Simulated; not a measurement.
## Mo wire along [110], 9 atoms a period: bands by functional and under strain

What gap, if any, does the Mo wire along [110], 9 atoms a period have, and how does it change with the functional and under strain?

Main program and level: unnamed code; DFT PBE, plane waves, PAW; relaxation of a wire's period, in the first sound run; inputs show where later runs differ.

## Step 1: Starting point

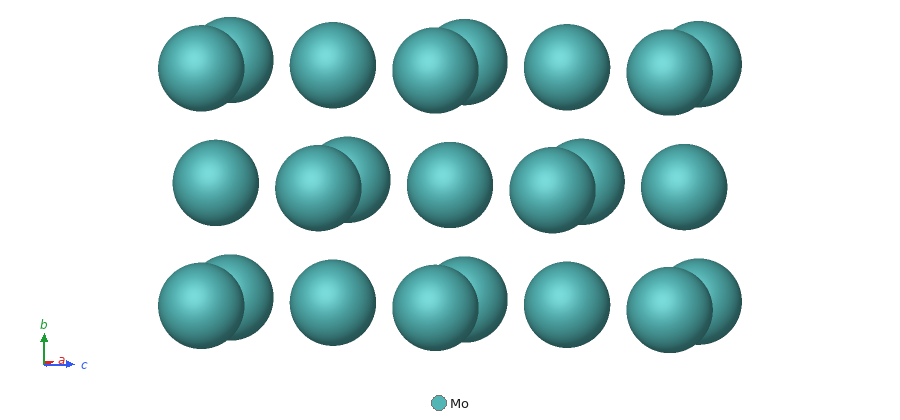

Start, viewed from the side, with the c axis across the page; molybdenum teal. 1×1×2 cells are drawn. Some periodic images of atoms are drawn too.

The cell holds 9 atoms: 9 Mo. Cell: a = 9.960 Å, b = 11.269 Å, c = 4.469 Å, α = 90.0°, β = 90.0°, γ = 90.0°. Vacuum lies along a and b. The structure's axis is c.

## Step 2: Relaxing the period

Band widths follow the bond lengths, so the wire is relaxed first. The atoms and the third cell vector are free; the box across stays fixed as vacuum. A Fermi-Dirac smearing is set since the result may be a metal. The pressure printed is a third of the stress's trace over the whole box, vacuum included; only the stress along the axis is relaxed.

File input.yaml:

```yaml
crystal:
  lattice:
    - [9.96, 0.0, 0.0]
    - [0.0, 11.269, 0.0]
    - [0.0, 0.0, 4.4689148571]
  atoms:
    - { symbol: Mo, position: [0.341365462, 0.698279781, 0.0] }
    - { symbol: Mo, position: [0.5, 0.499996222, 0.0] }
    - { symbol: Mo, position: [0.658634538, 0.698279781, 0.0] }
    - { symbol: Mo, position: [0.341365462, 0.499996222, 0.5] }
    - { symbol: Mo, position: [0.5, 0.301712663, 0.5] }
    - { symbol: Mo, position: [0.5, 0.698279781, 0.5] }
    - { symbol: Mo, position: [0.658634538, 0.499996222, 0.5] }
    - { symbol: Mo, position: [0.341365462, 0.301712663, 0.0] }
    - { symbol: Mo, position: [0.658634538, 0.301712663, 0.0] }
kpoints:
  mp_grid: { grid: [1, 1, 18] }
scf:
  occupations: { method: fermi_dirac, width: 0.05 }
hamiltonian:
  xc: pbe
relax:
  cell: { fix: [a, b, alpha, beta, gamma] }
  max_steps: 60
```

Command:

```bash
$ dft run input.yaml --threads 8 --pin off --max-ram 16384MiB --backend cpu --events-out ev --progress --plain --runs-dir out
```

Numbers of over 12 decimals in the logs are rounded to 6 here.

Log:

```text
Engine: dft, x86_64-unknown-linux-gnu
Pseudopotentials: kind: paw
Pseudopotential: Mo, paw, valence charge 14, recommended cutoff 420 eV (normal), Mo.paw
Functional definition: PBE
  parameter kappa = 0.804
  parameter beta = 0.066725
  exchange = pbe_x(kappa = kappa, mu = beta*pi^2/3)
  correlation = pbe_c(beta = beta)
Crystal: 9 atoms, lattice volume = 501.588 Å³
Basis set: ecut = 420 eV, 9823 PW (Γ), exchange–correlation on 144×160×60 points (8 copies of the dense FFT grid, shifted against one another)
Bands: 76, of which v1, the nominal top of the filled ones, is band 63 counted from 1 (62 counted from 0)
Symmetry: 8 space group operations
Space group: Pmmm (ITA 47), of the structure as read, at distance tolerance 7.9e-5 Å
k-points: 10 of 18
Non-local potential: Mo, projectors of the file, l = 0: 3, l = 1: 2, l = 2: 2, l = 3: 1
PAW form: soft (Blöchl's): semilocal exchange-correlation on the pseudo side does not see the compensation charge
PAW one-centre angular grid: Mo, 590 points (default); XC on 64 Gauss nodes
Initial density: superposition of atomic densities (neutral atoms: chi_scale 0, normalization atom), corrected by the library's trained network
Initial wavefunctions: pseudopotential atomic-orbital guess
Functional: x = pbe(κ = 0.804, μ = 0.219515), c = pbe(β = 0.066725)
SCF iter   1: F=—  HF=-44583.341524 eV  |F-HF|=—  |Δ(HF+E_count)|=         —  Δρ=7.29e-3  dr2=4.31e-1  ethr=1.77e-3  ⟨swp⟩=7.3  Hψ=2936  notcnv=0
preconditioner: auto → LDOS  [metal: Δε(μ)=0.014 eV  Ē_g=2.641 eV  σ=0.050 eV  W_gap=0.07  n_scr=82 (ndim 8)  ℏωp=12.2 eV  f_vac=0.494  D(μ)=16.66/eV (n_scr^D=124)  β→1.0]
SCF iter   2: F=—  HF=-44583.346805 eV  |F-HF|=—  |Δ(HF+E_count)|=   5.28e-3  Δρ=5.20e-3  dr2=3.30e-1  ethr=3.42e-4  ⟨swp⟩=2.9  Hψ=1305  notcnv=0
SCF iter   3: F=—  HF=-44583.328571 eV  |F-HF|=—  |Δ(HF+E_count)|=   1.82e-2  Δρ=2.86e-3  dr2=1.24e-1  ethr=2.62e-4  ⟨swp⟩=3.2  Hψ=1187  notcnv=0
SCF iter   4: F=—  HF=-44583.317808 eV  |F-HF|=—  |Δ(HF+E_count)|=   1.08e-2  Δρ=5.00e-4  dr2=2.53e-3  ethr=9.86e-5  ⟨swp⟩=2.0  Hψ=1106  notcnv=0
SCF iter   5: F=—  HF=-44583.318044 eV  |F-HF|=—  |Δ(HF+E_count)|=   2.35e-4  Δρ=2.77e-4  dr2=7.66e-4  ethr=2.01e-6  ⟨swp⟩=2.2  Hψ=1040  notcnv=0
SCF iter   6: F=—  HF=-44583.318049 eV  |F-HF|=—  |Δ(HF+E_count)|=   5.45e-6  Δρ=8.45e-5  dr2=6.40e-5  ethr=6.08e-7  ⟨swp⟩=2.0  Hψ=1038  notcnv=0
SCF iter   7: F=—  HF=-44583.318038 eV  |F-HF|=—  |Δ(HF+E_count)|=   1.14e-5  Δρ=2.57e-5  dr2=5.09e-6  ethr=5.08e-8  ⟨swp⟩=2.1  Hψ=1038  notcnv=0
SCF iter   8: F=—  HF=-44583.318039 eV  |F-HF|=—  |Δ(HF+E_count)|=   1.64e-6  Δρ=7.01e-6  dr2=4.29e-7  ethr=4.04e-9  ⟨swp⟩=2.3  Hψ=1061  notcnv=0
SCF iter   9: F=-44583.318040 eV  HF=-44583.318040 eV  |F-HF|=3.69e-8  |Δ(HF+E_count)|=   3.00e-7  Δρ=3.02e-6  dr2=6.31e-8  ethr=7.94e-11  ⟨swp⟩=6.2  Hψ=2995  notcnv=0
SCF 1 converged in 9 iterations: F = -44583.318040 eV  dr2 = 6.31e-8
  greatest PAW one-centre occupation: 0.998 electrons in one spin orbital (limit 2), on the Mo atom at site 7 (counted from 0), in its partial waves of l = 0
relax step   1: F+E_penalty+E_count = -44583.31803964 eV  Δ(F+E_penalty+E_count) = +0.000e0 eV  max|allowed force component| = 2.562e0 eV/Å  Δτ_max = 0.0000 Å  P = -8.621 GPa  Ω = 501.588 Å³  fix = [a, b, alpha, beta, gamma]  reactions: a -7.370, b -7.155 GPa  (9 SCF iters, dr2 threshold 1.00e-7 eV, accepted)
Crystal: 9 atoms, lattice volume = 483.901 Å³
Basis set: ecut = 420 eV, 9415 PW (Γ), exchange–correlation on 144×160×60 points (8 copies of the dense FFT grid, shifted against one another)
Initial density: handed on by an earlier stage of this run
Initial wavefunctions: those handed on with the density
SCF iter   1: F=—  HF=-44586.661769 eV  |F-HF|=—  |Δ(HF+E_count)|=         —  Δρ=2.29e-2  dr2=5.71e0  ethr=3.10e-3  ⟨swp⟩=11.3  Hψ=3504  notcnv=0
preconditioner: auto → LDOS  [metal: Δε(μ)=0.012 eV  Ē_g=3.313 eV  σ=0.050 eV  W_gap=0.06  n_scr=82 (ndim 8)  ℏωp=12.4 eV  f_vac=0.528  D(μ)=14.69/eV (n_scr^D=112)  β→1.0]
SCF iter   2: F=—  HF=-44586.859257 eV  |F-HF|=—  |Δ(HF+E_count)|=   1.97e-1  Δρ=2.07e-2  dr2=6.88e0  ethr=3.10e-3  ⟨swp⟩=3.5  Hψ=1436  notcnv=0
SCF iter   3: F=—  HF=-44586.204128 eV  |F-HF|=—  |Δ(HF+E_count)|=   6.55e-1  Δρ=3.01e-3  dr2=6.26e-2  ethr=3.10e-3  ⟨swp⟩=2.8  Hψ=1265  notcnv=0
SCF iter   4: F=—  HF=-44586.203600 eV  |F-HF|=—  |Δ(HF+E_count)|=   5.28e-4  Δρ=1.30e-3  dr2=1.44e-2  ethr=4.97e-5  ⟨swp⟩=3.5  Hψ=1365  notcnv=0
SCF iter   5: F=—  HF=-44586.203675 eV  |F-HF|=—  |Δ(HF+E_count)|=   7.52e-5  Δρ=5.36e-4  dr2=2.81e-3  ethr=1.14e-5  ⟨swp⟩=2.0  Hψ=1087  notcnv=0
SCF iter   6: F=—  HF=-44586.203865 eV  |F-HF|=—  |Δ(HF+E_count)|=   1.90e-4  Δρ=1.95e-4  dr2=2.60e-4  ethr=2.23e-6  ⟨swp⟩=2.1  Hψ=1023  notcnv=0
SCF iter   7: F=—  HF=-44586.203864 eV  |F-HF|=—  |Δ(HF+E_count)|=   1.25e-6  Δρ=6.05e-5  dr2=2.81e-5  ethr=2.07e-7  ⟨swp⟩=2.1  Hψ=1037  notcnv=0
SCF iter   8: F=—  HF=-44586.203880 eV  |F-HF|=—  |Δ(HF+E_count)|=   1.56e-5  Δρ=2.75e-5  dr2=7.62e-6  ethr=2.23e-8  ⟨swp⟩=2.4  Hψ=1130  notcnv=0
SCF iter   9: F=-44586.203880 eV  HF=-44586.203881 eV  |F-HF|=4.21e-7  |Δ(HF+E_count)|=   8.62e-7  Δρ=8.43e-6  dr2=7.88e-7  ethr=7.14e-10  ⟨swp⟩=4.4  Hψ=3136  notcnv=0
SCF 2 converged in 9 iterations: F = -44586.203880 eV  dr2 = 7.88e-7
  greatest PAW one-centre occupation: 0.999 electrons in one spin orbital (limit 2), on the Mo atom at site 5 (counted from 0), in its partial waves of l = 0
relax step   2: F+E_penalty+E_count = -44586.20388018 eV  Δ(F+E_penalty+E_count) = -2.886e0 eV  max|allowed force component| = 7.541e-1 eV/Å  Δτ_max = 0.1983 Å  P = -1.617 GPa  Ω = 483.901 Å³  energy of the carried Pulay correction = +1.217e-3 eV  fix = [a, b, alpha, beta, gamma]  reactions: a -0.373, b -1.002 GPa  (9 SCF iters, dr2 threshold 9.00e-7 eV, accepted)
Crystal: 9 atoms, lattice volume = 462.740 Å³
Basis set: ecut = 420 eV, 9021 PW (Γ), exchange–correlation on 144×160×60 points (8 copies of the dense FFT grid, shifted against one another)
iter 1 solved again at ethr=7.85e-4 eV; its pass at ethr=3.10e-3 eV (dr2=9.89e-1 eV) is discarded
SCF iter   1: F=—  HF=-44586.645067 eV  |F-HF|=—  |Δ(HF+E_count)|=         —  Δρ=1.32e-2  dr2=1.02e0  ethr=7.85e-4  ⟨swp⟩=1.7  Hψ=4612  notcnv=0
preconditioner: auto → LDOS  [metal: Δε(μ)=0.046 eV  Ē_g=3.439 eV  σ=0.050 eV  W_gap=0.22  n_scr=82 (ndim 8)  ℏωp=12.7 eV  f_vac=0.525  D(μ)=10.32/eV (n_scr^D=70)  β→1.0]
SCF iter   2: F=—  HF=-44586.651486 eV  |F-HF|=—  |Δ(HF+E_count)|=   6.42e-3  Δρ=7.96e-3  dr2=9.52e-1  ethr=7.85e-4  ⟨swp⟩=3.3  Hψ=1236  notcnv=0
SCF iter   3: F=—  HF=-44586.571386 eV  |F-HF|=—  |Δ(HF+E_count)|=   8.01e-2  Δρ=2.76e-3  dr2=1.06e-1  ethr=7.56e-4  ⟨swp⟩=3.0  Hψ=1269  notcnv=0
SCF iter   4: F=—  HF=-44586.563449 eV  |F-HF|=—  |Δ(HF+E_count)|=   7.94e-3  Δρ=7.35e-4  dr2=3.79e-3  ethr=8.39e-5  ⟨swp⟩=2.1  Hψ=1150  notcnv=0
SCF iter   5: F=—  HF=-44586.563031 eV  |F-HF|=—  |Δ(HF+E_count)|=   4.18e-4  Δρ=2.55e-4  dr2=6.32e-4  ethr=3.01e-6  ⟨swp⟩=3.0  Hψ=1123  notcnv=0
SCF iter   6: F=—  HF=-44586.562903 eV  |F-HF|=—  |Δ(HF+E_count)|=   1.29e-4  Δρ=8.86e-5  dr2=8.20e-5  ethr=5.02e-7  ⟨swp⟩=2.0  Hψ=1074  notcnv=0
SCF iter   7: F=—  HF=-44586.562925 eV  |F-HF|=—  |Δ(HF+E_count)|=   2.24e-5  Δρ=3.77e-5  dr2=1.49e-5  ethr=6.51e-8  ⟨swp⟩=2.1  Hψ=1167  notcnv=0
SCF iter   8: F=—  HF=-44586.562930 eV  |F-HF|=—  |Δ(HF+E_count)|=   4.70e-6  Δρ=1.32e-5  dr2=1.92e-6  ethr=1.18e-8  ⟨swp⟩=2.2  Hψ=1053  notcnv=0
SCF iter   9: F=-44586.562930 eV  HF=-44586.562930 eV  |F-HF|=7.32e-8  |Δ(HF+E_count)|=   5.27e-7  Δρ=4.27e-6  dr2=2.49e-7  ethr=7.14e-10  ⟨swp⟩=5.4  Hψ=2834  notcnv=0
SCF 3 converged in 9 iterations: F = -44586.562930 eV  dr2 = 2.49e-7
relax step   3: F+E_penalty+E_count = -44586.56293014 eV  Δ(F+E_penalty+E_count) = -3.590e-1 eV  max|allowed force component| = 4.272e-1 eV/Å  Δτ_max = 0.1363 Å  P = +1.064 GPa  Ω = 462.740 Å³  energy of the carried Pulay correction = +2.731e-3 eV  fix = [a, b, alpha, beta, gamma]  reactions: a +1.051, b +1.441 GPa  (9 SCF iters, dr2 threshold 9.00e-7 eV, accepted)
[...]
relax step   4: F+E_penalty+E_count = -44586.61375177 eV  Δ(F+E_penalty+E_count) = -5.082e-2 eV  max|allowed force component| = 7.323e-2 eV/Å  Δτ_max = 0.0420 Å  P = -0.277 GPa  Ω = 462.517 Å³  energy of the carried Pulay correction = +2.748e-3 eV  fix = [a, b, alpha, beta, gamma]  reactions: a -0.212, b -0.046 GPa  (8 SCF iters, dr2 threshold 9.00e-7 eV, accepted)
[...]
relax step   5: F+E_penalty+E_count = -44586.61709083 eV  Δ(F+E_penalty+E_count) = -3.339e-3 eV  max|allowed force component| = 1.488e-1 eV/Å  Δτ_max = 0.0189 Å  P = -0.059 GPa  Ω = 459.731 Å³  energy of the carried Pulay correction = +2.952e-3 eV  fix = [a, b, alpha, beta, gamma]  reactions: a +0.099, b -0.232 GPa  (7 SCF iters, dr2 threshold 8.18e-7 eV, accepted)
[...]
relax step   6: F+E_penalty+E_count = -44586.62008132 eV  Δ(F+E_penalty+E_count) = -2.990e-3 eV  max|allowed force component| = 7.039e-2 eV/Å  Δτ_max = 0.0240 Å  P = +0.003 GPa  Ω = 458.771 Å³  energy of the carried Pulay correction = +3.023e-3 eV  fix = [a, b, alpha, beta, gamma]  reactions: a -0.013, b -0.015 GPa  (7 SCF iters, dr2 threshold 9.00e-7 eV, accepted)
[...]
relax step   7: F+E_penalty+E_count = -44586.62088285 eV  Δ(F+E_penalty+E_count) = -8.015e-4 eV  max|allowed force component| = 1.165e-3 eV/Å  Δτ_max = 0.0069 Å  P = -0.022 GPa  Ω = 459.078 Å³  energy of the carried Pulay correction = +3.000e-3 eV  fix = [a, b, alpha, beta, gamma]  reactions: a +0.015, b -0.087 GPa  (6 SCF iters, dr2 threshold 3.10e-7 eV, accepted)
Initial wavefunctions: pseudopotential atomic-orbital guess (no wavefunctions were taken with the density)
iter 1 solved again at ethr=4.38e-7 eV; its pass at ethr=3.10e-3 eV (dr2=5.52e-4 eV) is discarded
SCF iter   1: F=—  HF=-44586.617462 eV  |F-HF|=—  |Δ(HF+E_count)|=         —  Δρ=1.24e-4  dr2=9.38e-6  ethr=4.38e-7  ⟨swp⟩=4.6  Hψ=5504  notcnv=0
preconditioner: auto → LDOS  [metal: Δε(μ)=0.061 eV  Ē_g=3.351 eV  σ=0.050 eV  W_gap=0.27  n_scr=86 (ndim 8)  ℏωp=12.7 eV  f_vac=0.515  D(μ)=11.26/eV (n_scr^D=82)  β→1.0]
SCF iter   2: F=—  HF=-44586.617623 eV  |F-HF|=—  |Δ(HF+E_count)|=   1.61e-4  Δρ=2.12e-5  dr2=1.57e-6  ethr=7.45e-9  ⟨swp⟩=2.2  Hψ=1400  notcnv=0
SCF iter   3: F=—  HF=-44586.617623 eV  |F-HF|=—  |Δ(HF+E_count)|=   3.04e-7  Δρ=1.04e-5  dr2=7.78e-7  ethr=1.24e-9  ⟨swp⟩=2.3  Hψ=1421  notcnv=0
SCF iter   4: F=—  HF=-44586.617623 eV  |F-HF|=—  |Δ(HF+E_count)|=   1.56e-7  Δρ=2.71e-6  dr2=3.06e-8  ethr=6.18e-10  ⟨swp⟩=3.1  Hψ=1409  notcnv=0
SCF iter   5: F=—  HF=-44586.617623 eV  |F-HF|=—  |Δ(HF+E_count)|=   9.69e-9  Δρ=6.38e-7  dr2=2.63e-9  ethr=2.43e-11  ⟨swp⟩=3.4  Hψ=1725  notcnv=0
SCF iter   6: F=—  HF=-44586.617623 eV  |F-HF|=—  |Δ(HF+E_count)|=  8.73e-11  Δρ=2.17e-7  dr2=9.51e-10  ethr=2.08e-12  ⟨swp⟩=2.5  Hψ=1299  notcnv=0
SCF iter   7: F=-44586.617623 eV  HF=-44586.617623 eV  |F-HF|=2.91e-11  |Δ(HF+E_count)|=  5.82e-11  Δρ=8.66e-8  dr2=7.81e-11  ethr=1.00e-12  ⟨swp⟩=4.3  Hψ=3093  notcnv=0
SCF 8 converged in 7 iterations: F = -44586.617623 eV  dr2 = 7.81e-11
relax step   8: F+E_penalty+E_count = -44586.61762299 eV  Δ(F+E_penalty+E_count) = +3.260e-3 eV  max|allowed force component| = 1.430e-3 eV/Å  Δτ_max = 0.0000 Å  P = -0.019 GPa  Ω = 459.078 Å³  fix = [a, b, alpha, beta, gamma]  reactions: a +0.020, b -0.084 GPa  stress off target by 5.54e-3 GPa on what of the cell is left free  SCF on the basis re-selected at this cell (its energy is not comparable with the rows above)  (7 SCF iters)
basis re-selected at this cell: Δ(F+E_penalty+E_count) = +3.260e-3 eV, ΔP = +0.003 GPa vs the last step (what re-selecting the basis moved, of the pressure what is left beyond the Pulay correction that the steps carried, after the strain that the cell walked since its last selection, with what the two solves' SCF thresholds leave and, on support functions, any second-order correction that the steps lacked; it is no m [...]
SCF converged after 7 iterations
Free energy (F): -44586.617623 eV
Harris-Foulkes:  -44586.617623 eV  (|F-HF|=2.91e-11)
Internal energy: -44586.520181 eV  (E = F + TS)
E sigma→0 (E₀):  -44586.568902 eV
Entropy (-TS):   -0.097442 eV (-10.827 meV/atom)
Fermi energy:    3.954447 eV
--- Per-component energies (eV) ---
  E_band       = -2624.268400
  E_kinetic    = 3968.821636
  E_local      = -42656.644566  (includes V_loc(G=0)·N_el)
  E_nonlocal   = 1308.397218
  E_hartree    = 19051.255904
  E_xc         = -1636.945271
  E_vxc        = -2041.144872  (∫ρ·V_xc dr)
  E_paw        = -28818.840794  (= ΣΔE_a)
  E_vpaw       = -1306.210927  (= ΣTr[D̂ρ^β])
  E_aug_tail   = 0.000377  (compensation charges beyond the density's cutoff)
  E_ewald      = 4197.435315
  E_smearing   = -0.097442  (= −TS)
  E_closure    = -0.000000  (closes the sum)
  Σ components = -44586.617623   (vs F -44586.617623, Δ=0.00e0)
--- Forces (eV/Å), atoms counted from 1 ---
  atom   1  Mo    -0.00040920     0.00034019     0.00000000
  atom   2  Mo    -0.00000000     0.00000000     0.00000000
  atom   3  Mo     0.00040920     0.00034019    -0.00000000
  atom   4  Mo    -0.00046781     0.00000000     0.00000000
  atom   5  Mo     0.00000000    -0.00142982     0.00000000
  atom   6  Mo    -0.00000000     0.00142982    -0.00000000
  atom   7  Mo     0.00046781    -0.00000000    -0.00000000
  atom   8  Mo    -0.00040920    -0.00034019     0.00000000
  atom   9  Mo     0.00040920    -0.00034019    -0.00000000
  max |Σ_I F_I| component: 1.08e-19 eV/Å
--- Stress (GPa, compression-positive) ---
        0.019889       0.000000      -0.000000
        0.000000      -0.083712       0.000000
       -0.000000       0.000000       0.005538
  P = ⅓ Tr σ = -0.0194 GPa (-0.194 kbar)
--- Relaxed structure (7 steps of the walk, 7 accepted, 1 SCFs on fresh bases) ---
  F+E_penalty+E_count = -44586.61762299 eV   max|allowed force component| = 1.430e-3 eV/Å   (the final SCF, on the basis selected at the relaxed cell)
  cell:  # Å, volume = 459.0780 Å³
    - [9.96, 0.0, 0.0]
    - [0.0, 11.269, 0.0]
    - [0.0, 0.0, 4.090173]
  atoms:
    - { symbol: Mo, position: [0.351475, 0.680297, 0.0] }
    - { symbol: Mo, position: [0.500000, 0.499996, 0.0] }
    - { symbol: Mo, position: [0.648525, 0.680297, 0.0] }
    - { symbol: Mo, position: [0.345431, 0.499996, 0.5] }
    - { symbol: Mo, position: [0.500000, 0.302142, 0.5] }
    - { symbol: Mo, position: [0.500000, 0.697850, 0.5] }
    - { symbol: Mo, position: [0.654569, 0.499996, 0.5] }
    - { symbol: Mo, position: [0.351475, 0.319696, 0.0] }
    - { symbol: Mo, position: [0.648525, 0.319696, 0.0] }
```

Run time: 20 s. Hardware: 8 threads of Intel Xeon Platinum 8488C (Sapphire Rapids), shared host; peak memory 1.9 GiB; 2.4 min of CPU time.

The steps of the relaxation:

```
step  energy less that of the first step (eV)  largest force component (eV/Å)  pressure (GPa)  volume (Å³)
   1                                   0.0000                          2.5617           -8.62       501.59
   2                                  -2.8858                          0.7541           -1.62       483.90
   3                                  -3.2449                          0.4272            1.06       462.74
   4                                  -3.2957                          0.0732           -0.28       462.52
   5                                  -3.2991                          0.1488           -0.06       459.73
   6                                  -3.3020                          0.0704            0.00       458.77
   7                                  -3.3028                          0.0012           -0.02       459.08
  8*                                  -3.2996                          0.0014           -0.02       459.08
```

Relaxation steps marked * repeat the geometry before them on a plane-wave basis chosen anew for their cell, so energy and pressure can jump there.

The run keeps the 8 symmetry operations that it works with, so distortions that break them were not tested.

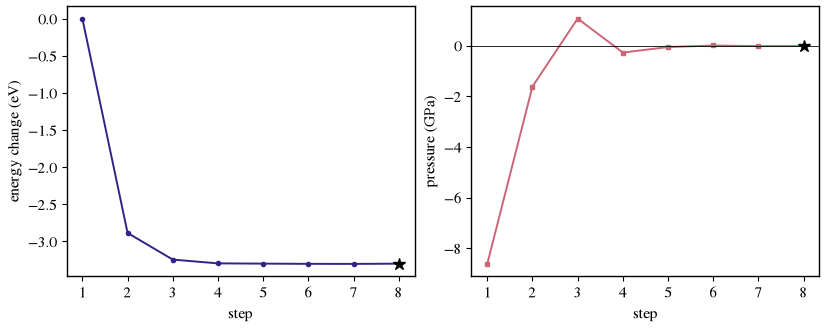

Energy and pressure along the relaxation. Stars mark steps on a basis chosen anew.

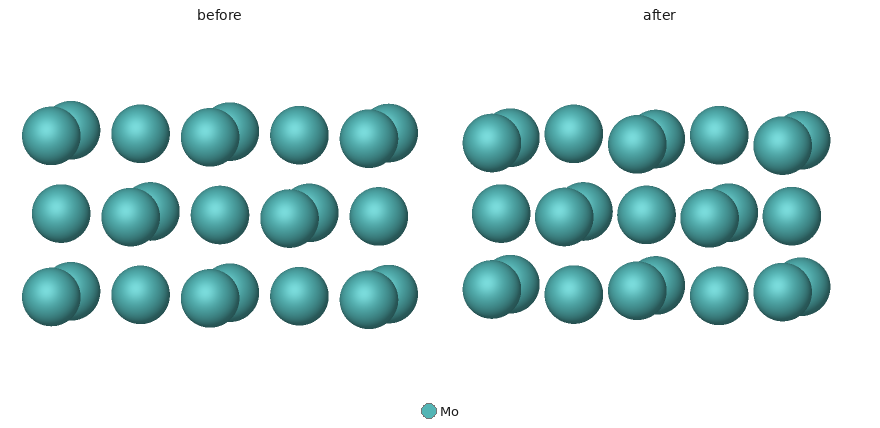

Before and after, at one scale.

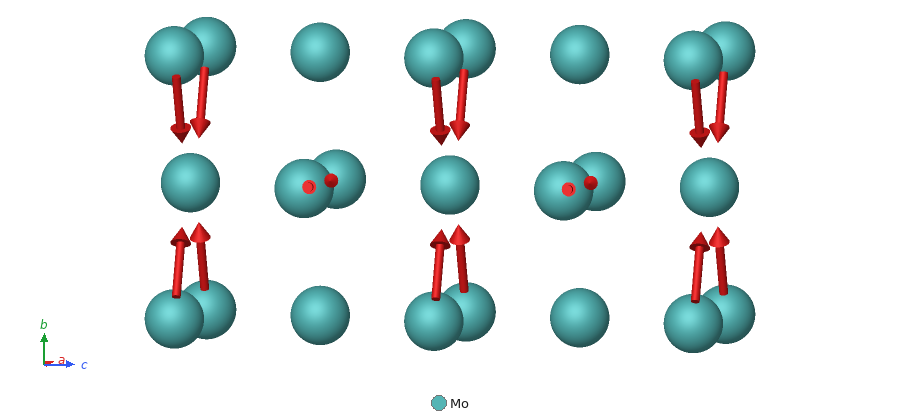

Displacements in the relaxation, exaggerated, measured against the changing cell; the longest in the cell stands for 0.23 Å. 1×1×2 cells are drawn. Some periodic images of atoms are drawn too.

```
cell as run  before  after  change
      c (Å)   4.469  4.090  -8.5 %
```

The atoms that moved most (Å, along periodic axes as changes of fractional coordinates times the final cell, across vacuum about the mean position):

```
atom      dx      dy     dz  length
 Mo1   0.101  -0.203  0.000   0.226
 Mo8   0.101   0.203  0.000   0.226
 Mo3  -0.101  -0.203  0.000   0.226
 Mo9  -0.101   0.203  0.000   0.226
 Mo7  -0.040   0.000  0.000   0.040
 Mo4   0.040   0.000  0.000   0.040
```

Final coordinates:

```cif
data_structure
_symmetry_space_group_name_H-M 'P 1'
_symmetry_Int_Tables_number 1
_cell_length_a 9.9600
_cell_length_b 11.2690
_cell_length_c 4.0902
_cell_angle_alpha 90.000
_cell_angle_beta 90.000
_cell_angle_gamma 90.000
_cell_volume 459.08
loop_
_atom_site_label
_atom_site_type_symbol
_atom_site_fract_x
_atom_site_fract_y
_atom_site_fract_z
_atom_site_occupancy
Mo1 Mo 0.35148 0.68030 0.00000 1
Mo2 Mo 0.50000 0.50000 0.00000 1
Mo3 Mo 0.64852 0.68030 0.00000 1
Mo4 Mo 0.34543 0.50000 0.50000 1
Mo5 Mo 0.50000 0.30214 0.50000 1
Mo6 Mo 0.50000 0.69785 0.50000 1
Mo7 Mo 0.65457 0.50000 0.50000 1
Mo8 Mo 0.35148 0.31970 0.00000 1
Mo9 Mo 0.64852 0.31970 0.00000 1
```

Numbers from this step:

| Quantity | Value |
| --- | --- |
| energy at zero smearing | -44586.5689 eV |
| cell length along the wire | 4.090 Å |

The cell's length comes to 4.090 Å with spin left out.

[end of part 1 of 4]

[Logs are printed without paths, hosts, clocks, repeated set-up lines and the standing remarks that a program may print on its own settings, such as how far it seeks lower states.]

[Hosts, paths, dates, database ids (printed as entryN), source tags and the programs' standing remarks are cut or masked in the printed files.]
